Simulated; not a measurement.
Single-point calculation of Au

- system: Au (slab, 4 atoms in the cell)
- method: DFT, PBE, all-electron LAPW, non-relativistic

It belongs to a series of runs on one base structure; here: no relativity, LAPW.

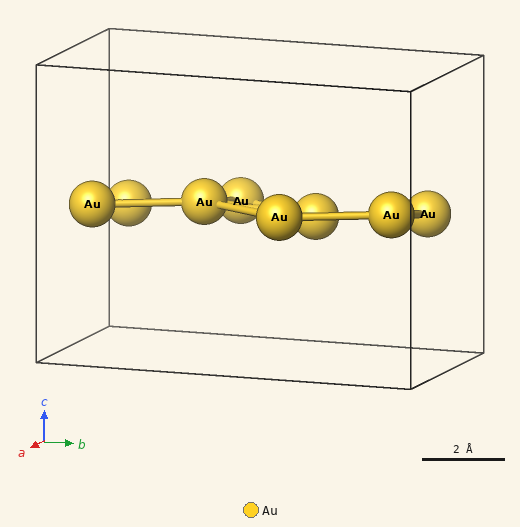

The structure as given in the input (ball-and-stick view of the 1 × 2 repeat of the cell, with the vacuum cut short, seen slightly off an axis). An atom can appear more than once, as a periodic image. Near neighbours in the periodic cell (some may lie outside the picture): Au has 6 Au at 2.56 to 2.78 Å.

Input:
```yaml
crystal:
  lattice:
    - [5.0425732985, 0.0, 0.0]
    - [0.0, 4.9030695506, 0.0]
    - [0.0, 0.0, 17.4557]
  atoms:
    - { symbol: Au, position: [0.1232716912, 0.75, 0.4877125941] }
    - { symbol: Au, position: [0.3767283088, 0.25, 0.4877125941] }
    - { symbol: Au, position: [0.6232723198, 0.75, 0.5122874059] }
    - { symbol: Au, position: [0.8767276802, 0.25, 0.5122874059] }
kpoints:
  mp_grid: { grid: [8, 9, 1] }
scf:
  occupations: { method: fermi_dirac, width: 0.08 }
hamiltonian:
  xc: pbe
  pseudopotentials:
    kind: all_electron
    lapw: { basis_error: 0.001 }
    relativity: none
output:
  forces: true
  stress: true
  eigenvalues: true
efield:
  axis: 3
  amplitude: 0
  dipole_correction: true
```

Command:
```bash
dft run input.yaml --threads 1 --pin off --max-ram 3584MiB --backend cpu --events-out ev --progress --plain --runs-dir out
```

The program's output:
```
LAPW: plane waves up to 9.270 Å⁻¹, error target 1.0e-3 eV per atom; Au in spheres of 1.279 Å, 49 of its electrons in bands, Dirac shells [] (how accurate: hamiltonian.pseudopotentials.lapw.basis_error, Limitations)
Engine: dft, x86_64-unknown-linux-gnu
Pseudopotentials: kind: all_electron
Pseudopotential: Au, LAPW, valence charge 49, lapw/all_electron/none/Au, Schrödinger's equation, point nucleus
Functional definition: PBE
  parameter kappa = 0.804
  parameter beta = 0.06672455060314922
  exchange = pbe_x(kappa = kappa, mu = beta*pi^2/3)
  correlation = pbe_c(beta = beta)
Error: memory limit exceeded: the `scf loop` phase needs 4.38 GiB against the run's memory maximum of 3.50 GiB; largest carriers: full-potential basis 3.24 GiB, wavefunctions 0.29 GiB, unmodelled-tail allowance 0.28 GiB, full-potential band sums 0.24 GiB, full-potential states 0.15 GiB; a smaller basis.ecutwfc or, where none is typed, a larger hamiltonian.pseudopotentials.lapw.basis_error lowers the `full-potential` rows, and so do fewer k-points and bands; a spill directory would not be enough: with 25 of 25 wavefunction blocks spilled the largest phase would still need 4.11 GiB
with nothing else changed it takes a maximum of at least 4.38 GiB, with nothing to spare, and 4.82 GiB leaves up to a tenth: --max-ram 4.82GiB where that set the maximum, else more of the term that did, and with no share typed, where 4.82 GiB is over 0.88 of the host's memory or its container's limit, a share of 0.88 or more that holds the maximum too (--max-ram-frac F), where one does; The budget is ten elevenths of this run's memory maximum, which was set by `override`, `--max-ram`. Only more of that lifts it, as far as the next of its terms, where there is one: `probe`, the memory found free on the host or within its container's limit (plus what this process already holds); `hard-limit-fraction`, `--max-ram-frac`'s share of the host's memory or its container's limit, at most the whole. Or run on fewer --threads (every phase holds memory for each worker), or reduce the deck (k-points, bands, cutoff, basis.xc_grid; a resume cannot: its deck is fixed); --dry-run prints the memory plan (there is none under scf.eigensolver.kind: dense, nor of a phonons: deck that is refused for the q-mesh of its integrals; under relax.cell it leaves out what runs after the relaxation; the manual's page Python interface lists what else it leaves out, under The engine at run.memory_plan())
```

Outcome:

- outcome: refused by the program
- hardware: 1 thread of Intel Xeon (Granite Rapids), 32 GiB of memory available, shared host

What went wrong:

The program refused the input: “memory limit exceeded: the `scf loop` phase needs 4.38 GiB against the run's memory maximum of 3.50 GiB; largest carriers: full-potential basis 3.24 GiB, wavefunctions 0.29 GiB, unmodelled-tail allowance 0.28 GiB, full-potential band sums 0.24 GiB, full-potential states 0.15 GiB …”

Time and hardware: the run behind this (4 atoms in its input) lasted 0.32 s of wall time on one thread of Intel Xeon 6975P-C (Granite Rapids). The machine was shared, so the time is rough. The program was a development build.
